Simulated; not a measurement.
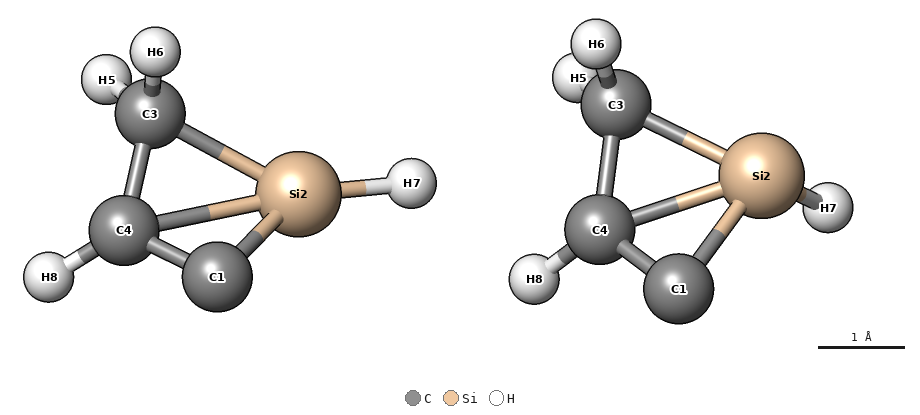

Two geometries of C3H4Si, drawn at one scale. One is the start of a relaxation, the other its converged end. A ball-and-stick model, seen at a tilt.

These are results of RKS PBE-D4/def2-SVP, not measurements. Settings: force threshold 0.03 eV/Å; at most 250 steps.

> Which of the two is the end point?

The right one is the relaxed one. After 7 accepted moves (9 points after the start) the energy has fallen by 1.172 eV. Largest force component: 2.9 eV/Å at the start, 0.015 eV/Å at the end. The line search rejected the trial steps at points 5, 8 of the run, counted from 0. The atom that moves furthest after the best rigid fit is H7 (0.67 Å). By element the largest moves are H 0.67 Å, Si 0.47 Å, C 0.19 Å. Some distances before and after: Si2–C4 2.167 → 2.004 Å, Si2–H7 1.420 → 1.513 Å, Si2–C3 1.983 → 1.915 Å, C1–Si2 1.821 → 1.886 Å. Bond angles that change, for instance: C4–Si2–H7 172.2° → 118.1°, C3–Si2–H7 143.2° → 117.5°, C1–Si2–H7 140.3° → 119.7°. The run took 12 s on 2 threads of Arm Neoverse V2 (shared host).
